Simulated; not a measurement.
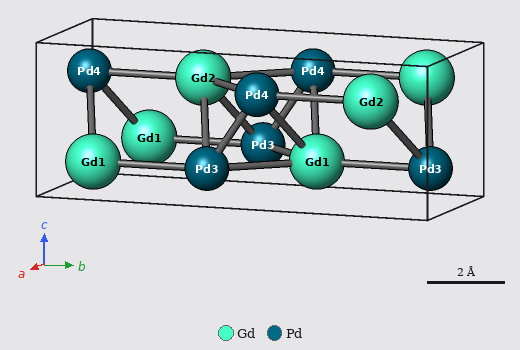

*The input geometry (ball-and-stick view of the cell 2 times as large as that of the calculation, set on its symmetry axes, seen slightly off an axis; atoms are numbered from 1 in the order of the input). An atom can appear more than once, as a periodic image.*

Near neighbours in the periodic cell (some may lie outside the picture): Gd has 7 Pd at 3.02 to 3.16 Å; Pd has 7 Gd at 3.02 to 3.16 Å and 2 Pd at 2.46 Å.

**GdPd: geometry relaxation (part 1 of 3)**

GdPd (Cmcm, 4 atoms in the cell), computed with DFT r2SCAN, scalar-relativistic, plane waves, PAW, spin-polarised.

The structure was built on a prototype by a generator; it need not be a known phase. Figures and captions count atoms from 1; the log counts them from 0 in places.

Input file
```yaml
crystal:
  lattice:
    - [2.05604047, -5.43316046, 0.0]
    - [2.05604047, 5.43316046, 0.0]
    - [0.0, 0.0, 4.05188124]
  atoms:
    - { symbol: Gd, position: [0.85475, 0.14525, 0.25], spin: 7.92 }
    - { symbol: Gd, position: [0.14525, 0.85475, 0.75], spin: 7.92 }
    - { symbol: Pd, position: [0.564, 0.436, 0.25] }
    - { symbol: Pd, position: [0.436, 0.564, 0.75] }
basis:
  ecutwfc: 500
kpoints:
  mp_grid: { grid: [6, 6, 6] }
hamiltonian:
  xc: r2scan
scf:
  occupations: { method: gaussian, width: 0.1 }
output:
  forces: true
  stress: true
  eigenvalues: true
  populations: true
  hubbard: { sites: [{ species: Gd, l: f }] }
magnetization:
  spin_polarized: true
relax:
  adjacent_minimum: "off"
  f_tol: 0.05
  max_steps: 80
  cell: { stress_tol: 0.5 }
```

Hardware: 8 threads of Arm Neoverse V1, 24 GiB of memory available, shared host.

Launch command:
```bash
dft run input.yaml --threads 8 --pin off --max-ram 14336MiB --backend cpu --events-out ev --progress --plain --runs-dir out
```

The program's output
```
Warning: where an SCF of this run starts from atoms to list the orders of its open shells, Gd (sites 0, 1, from 0) starts with 6.64 μB on its 4f shell and 0.64 μB on its 5d shell, in the place of the 7.92 μB that the deck gives it: its open shells can hold no more by Hund's first rule. To start from spheres of the given moment, type scf.initial_density.shell_occupations: []
Gd: projections on atomic orbitals take those of the free atom [Kr 4d10] 4f7 5s2 5p6 5d1 6s2, of charge +0.00 (hamiltonian.pseudopotentials.projection_atoms); the dataset's partial waves leave at most 2.5e-4 of an orbital's norm unspanned inside its sphere
Engine: dft, aarch64-unknown-linux-gnu
Pseudopotentials: kind: paw
Pseudopotential: Gd, paw, valence charge 18, recommended cutoff 500 eV (meta_gga), Gd.paw
Pseudopotential: Pd, paw, valence charge 18, recommended cutoff 500 eV (meta_gga), Pd.paw
Functional definition: r2SCAN
  parameter k0 = 0.174
  parameter k1 = 0.065
  parameter a1 = 4.9479
  exchange = r2scan_x(k0 = k0, k1 = k1, a1 = a1)
  correlation = r2scan_c
Crystal: 4 atoms, lattice volume = 90.525 Å³
Basis set: ecut = 500 eV, 2307 PW (Γ), exchange–correlation on 180×180×120 points (64 copies of the dense FFT grid, shifted against one another)
Bands: 53, of which v1, the nominal top of the filled ones, is band 36 counted from 1 (35 counted from 0)
Symmetry: 8 space group operations
Space group: Cmcm (ITA 63), of the structure as read, at distance tolerance 4.5e-5 Å
Magnetic group: BNS 63.457 (UNI 555), of the structure as read, at distance tolerance 4.5e-5 Å
k-points: 52 of 216
Non-local potential: Gd, projectors of the file, l = 0: 3, l = 1: 2, l = 2: 2, l = 3: 3
Non-local potential: Pd, projectors of the file, l = 0: 2, l = 1: 2, l = 2: 2, l = 3: 1
PAW form: soft (Blöchl's): semilocal exchange-correlation on the pseudo side does not see the compensation charge
PAW frozen core: Gd, regenerated for the run's functional (the file was generated under x = pbe(κ = 0.804, μ = 0.2195149727645171), c = pbe(β = 0.06672455060314922))
PAW frozen core: Pd, regenerated for the run's functional (the file was generated under x = pbe(κ = 0.804, μ = 0.2195149727645171), c = pbe(β = 0.06672455060314922))
PAW one-centre angular grid: Gd, 2702 points (default); XC on 224 Gauss nodes
PAW one-centre angular grid: Pd, 590 points (default); XC on 160 Gauss nodes
Initial density: superposition of atomic densities (chi_scale 0.1, normalization cell, long waves kept (reshape's long-wave potential 0.01 eV rms))
Starting moments: Σ|m| = 15.84 μB on 2 of 4 sites
Initial wavefunctions: pseudopotential atomic-orbital guess
Functional: x = r2scan, c = r2scan; τ floored in thin density (d = 2e-4 eV/Å³)
SCF iter   1: F=—  HF=-32701.866275 eV  |F-HF|=—  |Δ(HF+E_count)|=         —  Δρ=2.33e-1 (↑2.33e-1 ↓2.27e-1)  dr2=4.19e2  dr2_τ=3.03e0  dr2_m=9.70e-2  M=14.665 μB ∫|m|=14.867 μB  β_m=1.00  ethr=3.10e-3  ⟨swp⟩=5.7  Hψ=17745  notcnv=0
Mixer restart at iter 1: flushing history
preconditioner: auto → Kerker (q_TF=auto, 2.626 Å⁻¹)  [metal: Δε(μ)=0.006 eV  Ē_g=10.451 eV  σ=0.100 eV  W_gap=0.03  n_scr=26 (ndim 8)  ℏωp=28.1 eV  f_vac=0.000  D(μ)=8.52/eV (n_scr^D=104)]
spin=Collinear: Kerker preconditioning applied to the charge; magnetization (m = ρ↑ − ρ↓) channel mixes plain (no charge-response kernel on spin).
SCF iter   2: F=—  HF=-32663.051235 eV  |F-HF|=—  |Δ(HF+E_count)|=    3.88e1  Δρ=3.10e-2 (↑2.58e-2 ↓3.10e-2)  dr2=2.22e0  dr2_τ=2.15e0  dr2_m=1.45e-1  M=14.142 μB ∫|m|=14.257 μB  β_m=1.00  ethr=3.10e-3  ⟨swp⟩=4.0  Hψ=16078  notcnv=0  defer=415  κ⁻¹=1.0e0(r=1)
SCF iter   3: F=—  HF=-32665.306624 eV  |F-HF|=—  |Δ(HF+E_count)|=    2.26e0  Δρ=1.90e-2 (↑1.79e-2 ↓1.90e-2)  dr2=1.52e0  dr2_τ=8.05e-3  dr2_m=2.57e-2  M=14.219 μB ∫|m|=14.319 μB  β_m=1.00  ethr=3.08e-3  ⟨swp⟩=3.0  Hψ=10295  notcnv=0  defer=394  κ⁻¹=9.2e-4(r=2)
SCF iter   4: F=—  HF=-32665.860151 eV  |F-HF|=—  |Δ(HF+E_count)|=   5.54e-1  Δρ=1.01e-2 (↑9.47e-3 ↓1.01e-2)  dr2=4.03e-1  dr2_τ=2.91e-3  dr2_m=3.58e-3  M=14.501 μB ∫|m|=14.585 μB  β_m=1.00  ethr=2.11e-3  ⟨swp⟩=2.1  Hψ=8746  notcnv=0  defer=401  κ⁻¹=6.6e-4(r=3)
SCF iter   5: F=—  HF=-32666.387533 eV  |F-HF|=—  |Δ(HF+E_count)|=   5.27e-1  Δρ=7.18e-3 (↑6.95e-3 ↓7.18e-3)  dr2=1.94e-1  dr2_τ=1.14e-3  dr2_m=1.39e-3  M=14.873 μB ∫|m|=14.962 μB  β_m=1.00  ethr=5.60e-4  ⟨swp⟩=2.2  Hψ=10824  notcnv=0  defer=408  κ⁻¹=4.2e-5(r=4)
SCF iter   6: F=—  HF=-32666.383599 eV  |F-HF|=—  |Δ(HF+E_count)|=   3.93e-3  Δρ=7.18e-3 (↑6.99e-3 ↓7.18e-3)  dr2=1.95e-1  dr2_τ=1.13e-3  dr2_m=1.43e-3  M=14.870 μB ∫|m|=14.959 μB  β_m=1.00  ethr=2.69e-4  ⟨swp⟩=1.0  Hψ=5592  notcnv=0  defer=408  κ⁻¹=1.3e-8(r=5)
SCF iter   7: F=—  HF=-32666.531527 eV  |F-HF|=—  |Δ(HF+E_count)|=   1.48e-1  Δρ=6.50e-3 (↑6.50e-3 ↓5.65e-3)  dr2=1.42e-1  dr2_τ=1.35e-3  dr2_m=1.41e-3  M=14.953 μB ∫|m|=15.059 μB  β_m=1.00  ethr=2.69e-4  ⟨swp⟩=1.5  Hψ=6463  notcnv=0  defer=410  κ⁻¹=1.3e-8(r=6)
SCF iter   8: F=—  HF=-32666.640488 eV  |F-HF|=—  |Δ(HF+E_count)|=   1.09e-1  Δρ=3.27e-3 (↑2.45e-3 ↓3.27e-3)  dr2=1.53e-2  dr2_τ=4.58e-4  dr2_m=2.39e-3  M=15.123 μB ∫|m|=15.321 μB  β_m=1.00  ethr=1.97e-4  ⟨swp⟩=2.5  Hψ=10218  notcnv=0  defer=398  κ⁻¹=1.1e-8(r=7)
SCF iter   9: F=—  HF=-32666.669919 eV  |F-HF|=—  |Δ(HF+E_count)|=   2.94e-2  Δρ=1.42e-3 (↑1.42e-3 ↓1.31e-3)  dr2=5.04e-3  dr2_τ=1.03e-4  dr2_m=3.82e-5  M=15.097 μB ∫|m|=15.287 μB  β_m=1.00  ethr=2.13e-5  ⟨swp⟩=2.1  Hψ=9330  notcnv=0  defer=390  κ⁻¹=9.8e-9(r=8)
SCF iter  10: F=—  HF=-32666.674721 eV  |F-HF|=—  |Δ(HF+E_count)|=   4.80e-3  Δρ=1.20e-3 (↑9.23e-4 ↓1.20e-3)  dr2=2.52e-3  dr2_τ=3.14e-5  dr2_m=7.54e-5  M=15.088 μB ∫|m|=15.278 μB  β_m=1.00  ethr=7.00e-6  ⟨swp⟩=2.0  Hψ=7343  notcnv=0  defer=390  κ⁻¹=1.7e-6(r=8)
SCF iter  11: F=—  HF=-32666.679819 eV  |F-HF|=—  |Δ(HF+E_count)|=   5.10e-3  Δρ=8.03e-4 (↑4.81e-4 ↓8.03e-4)  dr2=8.18e-4  dr2_τ=1.09e-5  dr2_m=4.43e-5  M=15.075 μB ∫|m|=15.265 μB  β_m=1.00  ethr=3.50e-6  ⟨swp⟩=2.1  Hψ=8543  notcnv=0  defer=391  κ⁻¹=4.1e-6(r=8)
SCF iter  12: F=—  HF=-32666.681196 eV  |F-HF|=—  |Δ(HF+E_count)|=   1.38e-3  Δρ=2.71e-4 (↑2.33e-4 ↓2.71e-4)  dr2=1.68e-4  dr2_τ=2.44e-6  dr2_m=1.46e-5  M=15.058 μB ∫|m|=15.243 μB  β_m=1.00  ethr=1.14e-6  ⟨swp⟩=2.0  Hψ=8430  notcnv=0  defer=396  κ⁻¹=9.8e-6(r=8)
SCF iter  13: F=—  HF=-32666.681478 eV  |F-HF|=—  |Δ(HF+E_count)|=   2.82e-4  Δρ=1.22e-4 (↑9.18e-5 ↓1.22e-4)  dr2=2.69e-5  dr2_τ=6.13e-7  dr2_m=1.12e-6  M=15.061 μB ∫|m|=15.247 μB  β_m=1.00  ethr=2.33e-7  ⟨swp⟩=2.0  Hψ=8438  notcnv=0  defer=396  κ⁻¹=1.8e-5(r=8)
SCF iter  14: F=—  HF=-32666.681495 eV  |F-HF|=—  |Δ(HF+E_count)|=   1.71e-5  Δρ=5.29e-5 (↑4.35e-5 ↓5.29e-5)  dr2=4.95e-6  dr2_τ=1.14e-7  dr2_m=4.92e-7  M=15.062 μB ∫|m|=15.248 μB  β_m=1.00  ethr=3.74e-8  ⟨swp⟩=2.0  Hψ=8737  notcnv=0  defer=396  κ⁻¹=3.2e-6(r=8)
SCF iter  15: F=—  HF=-32666.681497 eV  |F-HF|=—  |Δ(HF+E_count)|=   2.51e-6  Δρ=4.44e-5 (↑2.42e-5 ↓4.44e-5)  dr2=2.44e-6  dr2_τ=2.18e-8  dr2_m=1.71e-7  M=15.062 μB ∫|m|=15.248 μB  β_m=1.00  ethr=6.87e-9  ⟨swp⟩=2.0  Hψ=8431  notcnv=0  defer=396  κ⁻¹=1.1e-6(r=8)
SCF iter  16: F=—  HF=-32666.681499 eV  |F-HF|=—  |Δ(HF+E_count)|=   1.23e-6  Δρ=1.04e-5 (↑9.49e-6 ↓1.04e-5)  dr2=3.57e-7  dr2_τ=3.37e-9  dr2_m=7.61e-9  M=15.062 μB ∫|m|=15.248 μB  β_m=1.00  ethr=3.39e-9  ⟨swp⟩=2.0  Hψ=8423  notcnv=0  defer=396  κ⁻¹=1.2e-5(r=8)
SCF iter  17: F=—  HF=-32666.681499 eV  |F-HF|=—  |Δ(HF+E_count)|=   1.64e-7  Δρ=6.98e-6 (↑6.03e-6 ↓6.98e-6)  dr2=9.78e-8  dr2_τ=2.19e-9  dr2_m=3.12e-9  M=15.062 μB ∫|m|=15.248 μB  β_m=1.00  ethr=4.95e-10  ⟨swp⟩=2.0  Hψ=8442  notcnv=0  defer=396  κ⁻¹=1.2e-5(r=8)
SCF iter  18: F=—  HF=-32666.681499 eV  |F-HF|=—  |Δ(HF+E_count)|=   9.24e-8  Δρ=3.56e-6 (↑3.56e-6 ↓3.39e-6)  dr2=2.89e-8  dr2_τ=9.07e-10  dr2_m=8.03e-10  M=15.062 μB ∫|m|=15.248 μB  β_m=1.00  ethr=1.36e-10  ⟨swp⟩=2.1  Hψ=7570  notcnv=0  defer=396  κ⁻¹=3.7e-6(r=8)
SCF iter  19: F=-32666.681499 eV  HF=-32666.681499 eV  |F-HF|=4.29e-9  |Δ(HF+E_count)|=   9.67e-8  Δρ=1.29e-6 (↑1.29e-6 ↓1.27e-6)  dr2=4.39e-9  dr2_τ=6.12e-11  dr2_m=2.05e-10  M=15.062 μB ∫|m|=15.248 μB  ethr=4.01e-11  ⟨swp⟩=11.2  Hψ=24752  notcnv=0
SCF 1 converged in 19 iterations: F = -32666.681499 eV  dr2 = 4.39e-9
  greatest PAW one-centre occupation: 1.003 electrons in one spin orbital (limit 2), on the Pd atom at site 3 (counted from 0), in its partial waves of l = 0
relax step   1: F+E_penalty+E_count = -32666.68149898 eV  Δ(F+E_penalty+E_count) = +0.000e0 eV  max|allowed force component| = 2.282e0 eV/Å  Δτ_max = 0.0000 Å  P = +5.536 GPa  Ω = 90.525 Å³  (19 SCF iters, dr2 threshold 1.00e-7 eV, accepted)
Crystal: 4 atoms, lattice volume = 93.423 Å³
Basis set: ecut = 500 eV, 2375 PW (Γ), exchange–correlation on 180×180×120 points (64 copies of the dense FFT grid, shifted against one another)
Initial density: handed on by an earlier stage of this run
Starting moments: Σ|m| = 15.84 μB on 2 of 4 sites; this step starts from the density that it was given
Initial wavefunctions: those handed on with the density
iter 1 solved again at ethr=7.80e-4 eV; its pass at ethr=3.10e-3 eV (dr2=5.62e-1 eV) is discarded
SCF iter   1: F=—  HF=-32665.949084 eV  |F-HF|=—  |Δ(HF+E_count)|=         —  Δρ=1.39e-2 (↑1.27e-2 ↓1.39e-2)  dr2=5.62e-1  dr2_τ=9.53e-1  dr2_m=5.96e-2  M=14.961 μB ∫|m|=15.122 μB  β_m=1.00  ethr=7.80e-4  ⟨swp⟩=1.2  Hψ=26696  notcnv=0
preconditioner: auto → Kerker (q_TF=auto, 2.612 Å⁻¹)  [metal: Δε(μ)=0.018 eV  Ē_g=10.848 eV  σ=0.100 eV  W_gap=0.10  n_scr=26 (ndim 8)  ℏωp=27.7 eV  f_vac=0.000  D(μ)=2.54/eV (n_scr^D=12)]
spin=Collinear: Kerker preconditioning applied to the charge; magnetization (m = ρ↑ − ρ↓) channel mixes plain (no charge-response kernel on spin).
SCF iter   2: F=—  HF=-32667.297326 eV  |F-HF|=—  |Δ(HF+E_count)|=    1.35e0  Δρ=8.26e-3 (↑8.07e-3 ↓8.26e-3)  dr2=4.68e-1  dr2_τ=1.89e-3  dr2_m=2.17e-3  M=14.981 μB ∫|m|=15.156 μB  β_m=1.00  ethr=7.80e-4  ⟨swp⟩=2.1  Hψ=10635  notcnv=0  κ⁻¹=1.0e0(r=1)
SCF iter   3: F=—  HF=-32667.249075 eV  |F-HF|=—  |Δ(HF+E_count)|=   4.83e-2  Δρ=6.06e-3 (↑6.05e-3 ↓6.06e-3)  dr2=2.61e-1  dr2_τ=1.16e-3  dr2_m=1.57e-4  M=14.992 μB ∫|m|=15.178 μB  β_m=1.00  ethr=6.50e-4  ⟨swp⟩=1.1  Hψ=6150  notcnv=0  κ⁻¹=3.0e-2(r=2)
SCF iter   4: F=—  HF=-32667.205924 eV  |F-HF|=—  |Δ(HF+E_count)|=   4.32e-2  Δρ=1.92e-3 (↑1.83e-3 ↓1.92e-3)  dr2=7.24e-3  dr2_τ=1.41e-4  dr2_m=3.22e-4  M=15.005 μB ∫|m|=15.216 μB  β_m=1.00  ethr=3.63e-4  ⟨swp⟩=2.0  Hψ=8414  notcnv=0  defer=347  κ⁻¹=1.4e-3(r=3)
SCF iter   5: F=—  HF=-32667.208555 eV  |F-HF|=—  |Δ(HF+E_count)|=   2.63e-3  Δρ=1.18e-3 (↑1.14e-3 ↓1.18e-3)  dr2=3.29e-3  dr2_τ=2.36e-5  dr2_m=1.60e-5  M=14.996 μB ∫|m|=15.203 μB  β_m=1.00  ethr=1.01e-5  ⟨swp⟩=2.0  Hψ=8005  notcnv=0  defer=347  κ⁻¹=5.9e-4(r=4)
SCF iter   6: F=—  HF=-32667.209245 eV  |F-HF|=—  |Δ(HF+E_count)|=   6.90e-4  Δρ=5.06e-4 (↑5.06e-4 ↓5.00e-4)  dr2=8.31e-4  dr2_τ=8.00e-6  dr2_m=4.37e-6  M=14.992 μB ∫|m|=15.196 μB  β_m=1.00  ethr=4.57e-6  ⟨swp⟩=2.0  Hψ=6787  notcnv=0  defer=347  κ⁻¹=2.1e-4(r=5)
SCF iter   7: F=—  HF=-32667.209327 eV  |F-HF|=—  |Δ(HF+E_count)|=   8.24e-5  Δρ=2.51e-4 (↑2.51e-4 ↓2.31e-4)  dr2=1.26e-4  dr2_τ=2.11e-6  dr2_m=2.29e-6  M=14.995 μB ∫|m|=15.198 μB  β_m=1.00  ethr=1.15e-6  ⟨swp⟩=2.3  Hψ=7735  notcnv=0  defer=352  κ⁻¹=2.0e-5(r=6)
SCF iter   8: F=—  HF=-32667.209420 eV  |F-HF|=—  |Δ(HF+E_count)|=   9.24e-5  Δρ=1.90e-4 (↑1.90e-4 ↓1.79e-4)  dr2=7.17e-5  dr2_τ=9.73e-7  dr2_m=1.03e-7  M=14.997 μB ∫|m|=15.202 μB  β_m=1.00  ethr=1.76e-7  ⟨swp⟩=2.2  Hψ=6961  notcnv=0  defer=352  κ⁻¹=3.9e-6(r=7)
SCF iter   9: F=—  HF=-32667.209460 eV  |F-HF|=—  |Δ(HF+E_count)|=   4.03e-5  Δρ=6.85e-5 (↑4.30e-5 ↓6.85e-5)  dr2=1.22e-5  dr2_τ=7.28e-8  dr2_m=5.51e-7  M=14.999 μB ∫|m|=15.204 μB  β_m=1.00  ethr=9.95e-8  ⟨swp⟩=2.1  Hψ=7728  notcnv=0  defer=359  κ⁻¹=8.7e-7(r=8)
SCF iter  10: F=—  HF=-32667.209470 eV  |F-HF|=—  |Δ(HF+E_count)|=   1.01e-5  Δρ=3.96e-5 (↑3.69e-5 ↓3.96e-5)  dr2=3.44e-6  dr2_τ=8.58e-8  dr2_m=4.59e-8  M=14.998 μB ∫|m|=15.203 μB  β_m=1.00  ethr=1.70e-8  ⟨swp⟩=2.0  Hψ=7309  notcnv=0  defer=365  κ⁻¹=1.6e-6(r=8)
SCF iter  11: F=—  HF=-32667.209477 eV  |F-HF|=—  |Δ(HF+E_count)|=   6.15e-6  Δρ=2.01e-5 (↑2.01e-5 ↓1.78e-5)  dr2=6.49e-7  dr2_τ=1.67e-8  dr2_m=8.19e-8  M=14.998 μB ∫|m|=15.202 μB  β_m=1.00  ethr=4.78e-9  ⟨swp⟩=2.0  Hψ=9293  notcnv=0  defer=365  κ⁻¹=6.8e-7(r=8)
SCF iter  12: F=-32667.209478 eV  HF=-32667.209477 eV  |F-HF|=6.08e-7  |Δ(HF+E_count)|=   5.79e-7  Δρ=1.08e-5 (↑1.08e-5 ↓8.71e-6)  dr2=1.89e-7  dr2_τ=2.92e-9  dr2_m=3.05e-8  M=14.998 μB ∫|m|=15.203 μB  ethr=5.56e-10  ⟨swp⟩=10.1  Hψ=23150  notcnv=0
SCF 2 converged in 12 iterations: F = -32667.209478 eV  dr2 = 1.89e-7
[... from here on the iterations of each SCF are left out, up to the last one ...]
relax step   2: F+E_penalty+E_count = -32667.20947772 eV  Δ(F+E_penalty+E_count) = -5.280e-1 eV  max|allowed force component| = 6.445e-1 eV/Å  Δτ_max = 0.1238 Å  P = -0.779 GPa  Ω = 93.423 Å³  energy of the carried Pulay correction = -2.382e-3 eV  (12 SCF iters, dr2 threshold 4.00e-7 eV, accepted)
Crystal: 4 atoms, lattice volume = 90.916 Å³
Basis set: ecut = 500 eV, 2311 PW (Γ), exchange–correlation on 180×180×120 points (64 copies of the dense FFT grid, shifted against one another)
preconditioner: auto → Kerker (q_TF=auto, 2.624 Å⁻¹)  [metal: Δε(μ)=0.028 eV  Ē_g=10.864 eV  σ=0.100 eV  W_gap=0.15  n_scr=26 (ndim 8)  ℏωp=28.1 eV  f_vac=0.000  D(μ)=1.46/eV (n_scr^D=8)]
spin=Collinear: Kerker preconditioning applied to the charge; magnetization (m = ρ↑ − ρ↓) channel mixes plain (no charge-response kernel on spin).
SCF 3 converged in 14 iterations: F = -32667.338704 eV  dr2 = 5.41e-8
relax step   3: F+E_penalty+E_count = -32667.33870440 eV  Δ(F+E_penalty+E_count) = -1.292e-1 eV  max|allowed force component| = 2.899e-1 eV/Å  Δτ_max = 0.1025 Å  P = +1.104 GPa  Ω = 90.916 Å³  energy of the carried Pulay correction = -3.253e-4 eV  (14 SCF iters, dr2 threshold 4.00e-7 eV, accepted)
Crystal: 4 atoms, lattice volume = 90.383 Å³
Basis set: ecut = 500 eV, 2273 PW (Γ), exchange–correlation on 180×180×120 points (64 copies of the dense FFT grid, shifted against one another)
preconditioner: auto → Kerker (q_TF=auto, 2.627 Å⁻¹)  [metal: Δε(μ)=0.015 eV  Ē_g=10.919 eV  σ=0.100 eV  W_gap=0.08  n_scr=26 (ndim 8)  ℏωp=28.2 eV  f_vac=0.000  D(μ)=1.80/eV (n_scr^D=12)]
spin=Collinear: Kerker preconditioning applied to the charge; magnetization (m = ρ↑ − ρ↓) channel mixes plain (no charge-response kernel on spin).
SCF 4 converged in 11 iterations: F = -32667.374955 eV  dr2 = 1.77e-7
relax step   4: F+E_penalty+E_count = -32667.37495493 eV  Δ(F+E_penalty+E_count) = -3.625e-2 eV  max|allowed force component| = 3.467e-2 eV/Å  Δτ_max = 0.0337 Å  P = +1.112 GPa  Ω = 90.383 Å³  energy of the carried Pulay correction = +1.188e-4 eV  (11 SCF iters, dr2 threshold 4.00e-7 eV, accepted)
Crystal: 4 atoms, lattice volume = 91.902 Å³
Basis set: ecut = 500 eV, 2353 PW (Γ), exchange–correlation on 180×180×120 points (64 copies of the dense FFT grid, shifted against one another)
preconditioner: auto → Kerker (q_TF=auto, 2.620 Å⁻¹)  [metal: Δε(μ)=0.038 eV  Ē_g=10.904 eV  σ=0.100 eV  W_gap=0.21  n_scr=26 (ndim 8)  ℏωp=27.9 eV  f_vac=0.000  D(μ)=1.82/eV (n_scr^D=12)]
spin=Collinear: Kerker preconditioning applied to the charge; magnetization (m = ρ↑ − ρ↓) channel mixes plain (no charge-response kernel on spin).
SCF 5 converged in 10 iterations: F = -32667.382057 eV  dr2 = 3.45e-7
relax step   5: F+E_penalty+E_count = -32667.38205674 eV  Δ(F+E_penalty+E_count) = -7.102e-3 eV  max|allowed force component| = 4.727e-2 eV/Å  Δτ_max = 0.0173 Å  P = -0.519 GPa  Ω = 91.902 Å³  energy of the carried Pulay correction = -1.141e-3 eV  (10 SCF iters, dr2 threshold 4.00e-7 eV, accepted)
Crystal: 4 atoms, lattice volume = 91.386 Å³
Basis set: ecut = 500 eV, 2337 PW (Γ), exchange–correlation on 180×180×120 points (64 copies of the dense FFT grid, shifted against one another)
preconditioner: auto → Kerker (q_TF=auto, 2.622 Å⁻¹)  [metal: Δε(μ)=0.023 eV  Ē_g=10.897 eV  σ=0.100 eV  W_gap=0.13  n_scr=26 (ndim 8)  ℏωp=28.0 eV  f_vac=0.000  D(μ)=1.88/eV (n_scr^D=12)]
spin=Collinear: Kerker preconditioning applied to the charge; magnetization (m = ρ↑ − ρ↓) channel mixes plain (no charge-response kernel on spin).
SCF 6 converged in 8 iterations: F = -32667.383814 eV  dr2 = 2.33e-7
```

Timing: the r2SCAN cell relaxation behind this (4 atoms in its input) took 94 s on 8 threads of Arm Neoverse V1. The machine was shared, so the time is rough. The program was a development build.
